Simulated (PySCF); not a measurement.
Si$_{3}$H$_{6}$ClO$_{2}$F: geometry relaxation

- system: Si$_{3}$H$_{6}$ClO$_{2}$F
- method: PBE0-D3(BJ)/def2-SVP geometry optimisation, gas phase (PySCF 2.14.0)

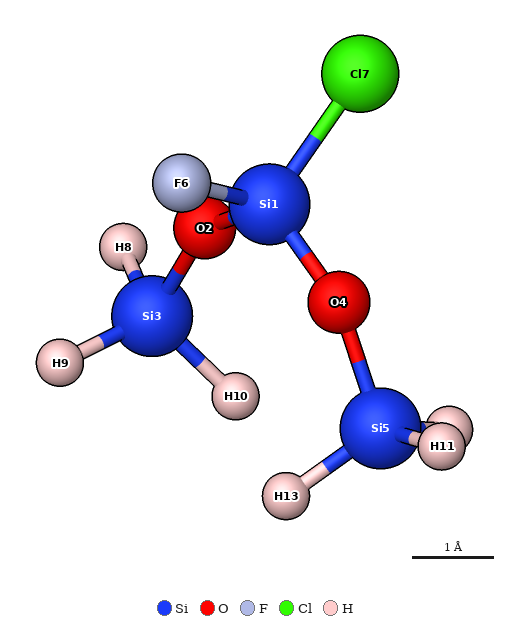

The starting structure (ball-and-stick view, seen at a tilt; atoms are numbered from 1 in the order of the input). Bond lengths as drawn: Cl–Si 1.98 Å, F–Si 1.63 Å, H–Si 1.43 to 1.49 Å and O–Si 1.57 to 1.65 Å.

Key numbers

- outcome: converged
- total energy: −1581.474146 hartree
- dipole moment: 2.66 D
- point group: C1
- hardware: 1 CPU thread, shared host
- wall time: 3 min
- peak memory: 0.73 GiB

Input file
```
{"job": {"xc": "PBE0", "basis": "def2-SVP", "d3": "d3bj", "grid": 2, "kind": "geom", "shake": 0.01}, "charge": 0, "multiplicity": 1}
Si    -0.193788     1.520357     0.164005
O      1.216333     0.863254    -0.010501
Si     2.096076    -0.428084    -0.454009
O     -1.365926     0.483522     0.266044
Si    -1.913519    -1.074627     0.262707
F     -0.499538     2.374792    -1.184506
Cl    -0.197537     2.741872     1.723037
H      3.451123    -0.049406     0.047443
H      2.037260    -0.537934    -1.880162
H      1.544053    -1.602797     0.226657
H     -3.368441    -0.910160     0.268101
H     -1.394300    -1.681686     1.505048
H     -1.401587    -1.716475    -0.926460
```

The first line tells a small driver script what to run in PySCF; the rest is the geometry in Å.

Launched with:
```bash
OMP_NUM_THREADS=1 python <driver script> task.json out
```

The program's output
```
step   0  E = -1581.45949230  max force = 0.039922
step   1  E = -1581.47382154  max force = 0.007223
step   2  E = -1581.47405401  max force = 0.002631
step   3  E = -1581.47409287  max force = 0.000575
step   4  E = -1581.47411169  max force = 0.000988
step   5  E = -1581.47412322  max force = 0.001704
step   6  E = -1581.47412869  max force = 0.001358
step   7  E = -1581.47413099  max force = 0.000454
step   8  E = -1581.47413399  max force = 0.000878
step   9  E = -1581.47414021  max force = 0.001118
step  10  E = -1581.47414639  max force = 0.000714
step  11  E = -1581.47414571  max force = 0.000232
optimisation converged
```

Trajectory as extended XYZ (Å, eV, eV/Å), 12 frames, from step=0 to step=11
```
13
Properties=species:S:1:pos:R:3:forces:R:3 step=0 energy=-43033.70472
Si   -0.1938    1.5204    0.1640   -0.8272   2.0529  -1.5700
O     1.2163    0.8632   -0.0105    1.0347   0.1019   0.1924
Si    2.0961   -0.4281   -0.4540    1.1954   0.0635   0.8445
O    -1.3659    0.4835    0.2660   -1.2283  -1.0004   0.2584
Si   -1.9135   -1.0746    0.2627   -0.1434   0.6917   0.6950
F    -0.4995    2.3748   -1.1845    0.1614   0.0066   0.4406
Cl   -0.1975    2.7419    1.7230    0.0082   0.8194   0.9818
H     3.4511   -0.0494    0.0474    0.1188  -0.4559  -0.1758
H     2.0373   -0.5379   -1.8802    0.0558  -0.3208  -1.2053
H     1.5440   -1.6028    0.2267   -0.0773  -0.5641   0.1301
H    -3.3684   -0.9102    0.2681   -0.5012  -0.3636  -0.0267
H    -1.3943   -1.6817    1.5050   -0.0270  -0.4077   0.1426
H    -1.4016   -1.7165   -0.9265    0.2300  -0.6235  -0.7073
13
Properties=species:S:1:pos:R:3:forces:R:3 step=1 energy=-43034.09464
Si   -0.2209    1.5928    0.1359   -0.0563   0.2567   0.1313
O     1.2267    0.9000   -0.0251    0.3714  -0.1978  -0.0488
Si    2.1768   -0.4031   -0.4561   -0.0475   0.1980   0.2647
O    -1.4031    0.5033    0.2691   -0.2551  -0.2571   0.0478
Si   -1.9753   -1.0645    0.2962    0.0505   0.2453   0.1035
F    -0.5031    2.4982   -1.1551   -0.0512   0.0671  -0.1127
Cl   -0.2207    2.8378    1.7489    0.0068  -0.0921  -0.0532
H     3.5637   -0.1458    0.0206   -0.0324  -0.0115  -0.0079
H     2.1560   -0.5628   -1.9250    0.0068  -0.0358  -0.2341
H     1.6289   -1.6295    0.1897   -0.0095  -0.0549   0.0118
H    -3.4607   -1.0158    0.2962   -0.0147  -0.0077   0.0021
H    -1.4763   -1.7487    1.5225   -0.0092  -0.0158   0.0070
H    -1.4814   -1.7773   -0.9084    0.0402  -0.0942  -0.1115
13
Properties=species:S:1:pos:R:3:forces:R:3 step=2 energy=-43034.10096
Si   -0.2226    1.5914    0.1318   -0.0263   0.1353   0.0611
O     1.2318    0.9006   -0.0292    0.1197  -0.0625  -0.0476
Si    2.1849   -0.3958   -0.4633   -0.0422   0.0488   0.0413
O    -1.4088    0.5009    0.2705   -0.0838  -0.0925  -0.0044
Si   -1.9807   -1.0631    0.3070    0.0276   0.0655   0.0113
F    -0.5139    2.5016   -1.1577   -0.0077  -0.0210  -0.0066
Cl   -0.2186    2.8217    1.7525    0.0077  -0.0423  -0.0292
H     3.5642   -0.1440    0.0315    0.0036  -0.0012   0.0008
H     2.1837   -0.5442   -1.9455    0.0033  -0.0045  -0.0132
H     1.6332   -1.6343    0.1628    0.0002  -0.0039  -0.0108
H    -3.4668   -1.0131    0.2947   -0.0016  -0.0053  -0.0028
H    -1.4968   -1.7387    1.5446   -0.0016  -0.0059   0.0002
H    -1.4788   -1.7986   -0.8904    0.0012  -0.0106   0.0001
13
Properties=species:S:1:pos:R:3:forces:R:3 step=3 energy=-43034.10202
Si   -0.2248    1.5921    0.1321   -0.0055   0.0272   0.0271
O     1.2326    0.9024   -0.0328    0.0061   0.0095  -0.0296
Si    2.1847   -0.3901   -0.4734   -0.0110  -0.0050  -0.0107
O    -1.4114    0.4991    0.2727   -0.0051  -0.0019  -0.0130
Si   -1.9788   -1.0642    0.3175    0.0069  -0.0077  -0.0019
F    -0.5220    2.4996   -1.1580    0.0004  -0.0187   0.0140
Cl   -0.2164    2.8155    1.7556    0.0047  -0.0138  -0.0131
H     3.5604   -0.1494    0.0370    0.0024   0.0005   0.0016
H     2.1981   -0.5224   -1.9590    0.0022   0.0039   0.0203
H     1.6245   -1.6364    0.1301    0.0002   0.0029  -0.0064
H    -3.4650   -1.0196    0.2835    0.0009  -0.0018  -0.0018
H    -1.5118   -1.7277    1.5684    0.0005  -0.0004   0.0012
H    -1.4595   -1.8143   -0.8646   -0.0029   0.0053   0.0123
13
Properties=species:S:1:pos:R:3:forces:R:3 step=4 energy=-43034.10253
Si   -0.2283    1.5927    0.1338    0.0074  -0.0508   0.0040
O     1.2309    0.9055   -0.0379   -0.0485   0.0454  -0.0168
Si    2.1818   -0.3834   -0.4880    0.0105  -0.0306  -0.0205
O    -1.4130    0.4963    0.2760    0.0328   0.0434  -0.0118
Si   -1.9734   -1.0682    0.3312   -0.0058  -0.0386  -0.0011
F    -0.5327    2.4978   -1.1559    0.0002  -0.0015   0.0130
Cl   -0.2144    2.8108    1.7590    0.0010   0.0088   0.0044
H     3.5528   -0.1573    0.0416    0.0006   0.0009   0.0015
H     2.2125   -0.4934   -1.9752    0.0006   0.0072   0.0187
H     1.6101   -1.6376    0.0879    0.0003   0.0047  -0.0017
H    -3.4590   -1.0319    0.2685    0.0019   0.0001   0.0000
H    -1.5271   -1.7140    1.5988    0.0011   0.0029   0.0013
H    -1.4297   -1.8328   -0.8306   -0.0022   0.0081   0.0090
13
Properties=species:S:1:pos:R:3:forces:R:3 step=5 energy=-43034.10285
Si   -0.2337    1.5920    0.1360    0.0129  -0.0876  -0.0111
O     1.2273    0.9103   -0.0458   -0.0642   0.0517  -0.0105
Si    2.1782   -0.3739   -0.5084    0.0215  -0.0349  -0.0104
O    -1.4142    0.4910    0.2811    0.0446   0.0519  -0.0072
Si   -1.9656   -1.0760    0.3492   -0.0124  -0.0394   0.0023
F    -0.5490    2.4967   -1.1507   -0.0017   0.0131   0.0050
Cl   -0.2130    2.8054    1.7633   -0.0022   0.0232   0.0198
H     3.5430   -0.1646    0.0444   -0.0015   0.0012   0.0001
H     2.2293   -0.4551   -1.9961   -0.0006   0.0076   0.0056
H     1.5940   -1.6367    0.0348    0.0007   0.0040   0.0013
H    -3.4497   -1.0505    0.2527    0.0019   0.0005   0.0020
H    -1.5436   -1.6986    1.6365    0.0016   0.0035   0.0011
H    -1.3923   -1.8556   -0.7876   -0.0006   0.0052   0.0020
13
Properties=species:S:1:pos:R:3:forces:R:3 step=6 energy=-43034.10300
Si   -0.2406    1.5890    0.1384    0.0091  -0.0698  -0.0130
O     1.2222    0.9160   -0.0562   -0.0460   0.0292  -0.0113
Si    2.1769   -0.3615   -0.5309    0.0195  -0.0192   0.0081
O    -1.4151    0.4828    0.2876    0.0353   0.0265  -0.0020
Si   -1.9584   -1.0871    0.3684   -0.0130  -0.0162   0.0049
F    -0.5699    2.4957   -1.1430   -0.0024   0.0168  -0.0031
Cl   -0.2132    2.7990    1.7681   -0.0040   0.0231   0.0248
H     3.5352   -0.1647    0.0425   -0.0023   0.0014  -0.0019
H     2.2461   -0.4145   -2.0183   -0.0012   0.0055  -0.0080
H     1.5847   -1.6328   -0.0174    0.0006   0.0017   0.0015
H    -3.4405   -1.0714    0.2441    0.0010  -0.0005   0.0036
H    -1.5563   -1.6876    1.6724    0.0023   0.0015   0.0005
H    -1.3603   -1.8786   -0.7464    0.0011  -0.0001  -0.0040
13
Properties=species:S:1:pos:R:3:forces:R:3 step=7 energy=-43034.10306
Si   -0.2486    1.5838    0.1406   -0.0006  -0.0115  -0.0018
O     1.2163    0.9224   -0.0683   -0.0090  -0.0086  -0.0158
Si    2.1794   -0.3465   -0.5521    0.0071   0.0073   0.0234
O    -1.4155    0.4716    0.2954    0.0144  -0.0154   0.0013
Si   -1.9536   -1.1004    0.3860   -0.0090   0.0153   0.0053
F    -0.5940    2.4940   -1.1342   -0.0010   0.0096  -0.0073
Cl   -0.2156    2.7914    1.7732   -0.0041   0.0096   0.0162
H     3.5322   -0.1527    0.0352   -0.0016   0.0015  -0.0034
H     2.2604   -0.3778   -2.0390   -0.0011   0.0017  -0.0150
H     1.5876   -1.6258   -0.0591   -0.0002  -0.0011  -0.0004
H    -3.4345   -1.0909    0.2489   -0.0002  -0.0021   0.0042
H    -1.5601   -1.6859    1.6992    0.0028  -0.0019  -0.0002
H    -1.3432   -1.8988   -0.7167    0.0023  -0.0045  -0.0065
13
Properties=species:S:1:pos:R:3:forces:R:3 step=8 energy=-43034.10314
Si   -0.2562    1.5784    0.1421   -0.0107   0.0451   0.0140
O     1.2108    0.9280   -0.0790    0.0239  -0.0358  -0.0183
Si    2.1847   -0.3320   -0.5665   -0.0070   0.0264   0.0250
O    -1.4151    0.4600    0.3027   -0.0050  -0.0450   0.0012
Si   -1.9516   -1.1127    0.3977   -0.0023   0.0340   0.0032
F    -0.6158    2.4915   -1.1269    0.0013  -0.0018  -0.0051
Cl   -0.2201    2.7842    1.7778   -0.0027  -0.0074  -0.0006
H     3.5346   -0.1308    0.0247    0.0000   0.0013  -0.0034
H     2.2685   -0.3537   -2.0535   -0.0005  -0.0019  -0.0118
H     1.6011   -1.6176   -0.0804   -0.0007  -0.0025  -0.0025
H    -3.4332   -1.1043    0.2675   -0.0007  -0.0030   0.0037
H    -1.5514   -1.6951    1.7102    0.0027  -0.0043  -0.0007
H    -1.3455   -1.9113   -0.7072    0.0017  -0.0052  -0.0047
13
Properties=species:S:1:pos:R:3:forces:R:3 step=9 energy=-43034.10331
Si   -0.2601    1.5757    0.1427   -0.0128   0.0575   0.0215
O     1.2080    0.9305   -0.0838    0.0290  -0.0333  -0.0149
Si    2.1894   -0.3238   -0.5702   -0.0117   0.0246   0.0142
O    -1.4143    0.4532    0.3065   -0.0098  -0.0412  -0.0017
Si   -1.9523   -1.1188    0.4005    0.0016   0.0275   0.0005
F    -0.6263    2.4894   -1.1243    0.0021  -0.0082   0.0004
Cl   -0.2244    2.7803    1.7802   -0.0010  -0.0147  -0.0120
H     3.5393   -0.1123    0.0170    0.0012   0.0010  -0.0023
H     2.2696   -0.3482   -2.0579    0.0000  -0.0025  -0.0034
H     1.6151   -1.6122   -0.0800   -0.0002  -0.0016  -0.0032
H    -3.4353   -1.1080    0.2872   -0.0005  -0.0025   0.0026
H    -1.5384   -1.7076    1.7059    0.0022  -0.0041  -0.0009
H    -1.3595   -1.9136   -0.7147   -0.0002  -0.0026  -0.0009
13
Properties=species:S:1:pos:R:3:forces:R:3 step=10 energy=-43034.10348
Si   -0.2660    1.5728    0.1441   -0.0084   0.0367   0.0204
O     1.2042    0.9343   -0.0896    0.0161  -0.0123  -0.0048
Si    2.1952   -0.3118   -0.5752   -0.0088   0.0092  -0.0017
O    -1.4129    0.4434    0.3120   -0.0056  -0.0153  -0.0049
Si   -1.9526   -1.1274    0.4042    0.0024   0.0060  -0.0018
F    -0.6412    2.4855   -1.1209    0.0018  -0.0085   0.0044
Cl   -0.2308    2.7750    1.7834    0.0007  -0.0138  -0.0162
H     3.5451   -0.0867    0.0071    0.0014   0.0007  -0.0007
H     2.2713   -0.3397   -2.0635    0.0002  -0.0009   0.0049
H     1.6336   -1.6042   -0.0807    0.0006   0.0002  -0.0026
H    -3.4373   -1.1139    0.3154    0.0000  -0.0012   0.0013
H    -1.5188   -1.7264    1.6985    0.0016  -0.0021  -0.0007
H    -1.3792   -1.9162   -0.7257   -0.0021   0.0012   0.0024
13
Properties=species:S:1:pos:R:3:forces:R:3 step=11 energy=-43034.10346
Si   -0.2752    1.5684    0.1471   -0.0034   0.0103   0.0119
O     1.1978    0.9411   -0.0987    0.0068   0.0021   0.0059
Si    2.2008   -0.2933   -0.5876   -0.0036  -0.0015  -0.0084
O    -1.4115    0.4292    0.3208   -0.0037   0.0034  -0.0052
Si   -1.9497   -1.1414    0.4139    0.0018  -0.0063  -0.0008
F    -0.6654    2.4795   -1.1143    0.0006  -0.0027   0.0013
Cl   -0.2385    2.7674    1.7881    0.0012  -0.0077  -0.0107
H     3.5483   -0.0578   -0.0040    0.0006   0.0001   0.0004
H     2.2784   -0.3153   -2.0759    0.0001   0.0005   0.0046
H     1.6510   -1.5931   -0.0989    0.0004   0.0005  -0.0010
H    -3.4357   -1.1284    0.3481    0.0002   0.0000   0.0007
H    -1.4961   -1.7467    1.6985    0.0010  -0.0007  -0.0005
H    -1.3935   -1.9252   -0.7280   -0.0019   0.0020   0.0017
```

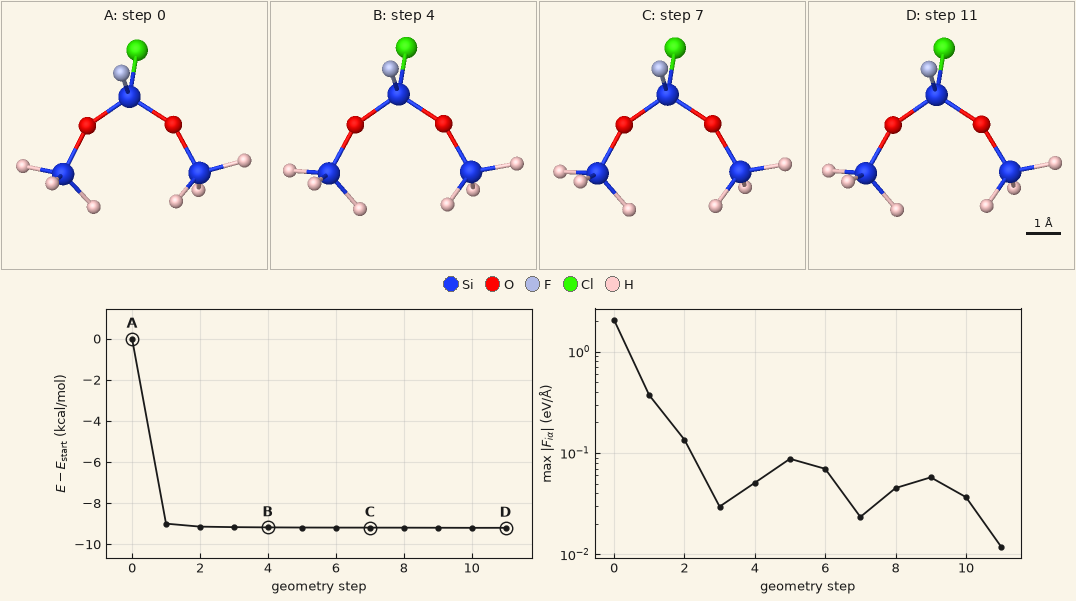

Frames of the relaxation (ball-and-stick view, seen at a tilt) above the curves, on which the letters mark them (steps are counted from 0).

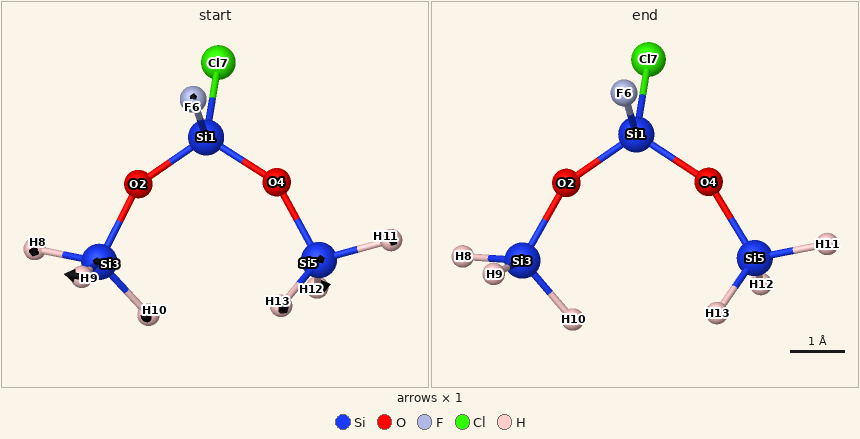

Before (left) and after (right) the relaxation, at one scale (ball-and-stick view, seen at a tilt). The black arrows give the displacements, at true length. After 11 geometry steps the energy has fallen by 9.20 kcal/mol. Largest force component: 2.1 eV/Å at the start, 0.012 eV/Å at the end. The largest move after the best rigid fit is that of H9, 0.34 Å. Largest moves by element: H 0.34 Å, Si 0.13 Å, F 0.12 Å, O 0.06 Å, Cl 0.06 Å. Among the contacts that change: Si3–H9 1.432 → 1.491 Å, Si1–O2 1.565 → 1.620 Å, Si1–Cl7 1.981 → 2.033 Å, Si5–H13 1.445 → 1.493 Å. Among the angles that change: O2–Si3–H8 101.4° → 108.3°, O4–Si5–H11 102.9° → 108.2°, O4–Si5–H12 105.6° → 109.5°. (Atoms are counted from 1 in the order of the input.)

Hardware: one thread of Arm Neoverse V1. The machine was shared with other jobs.
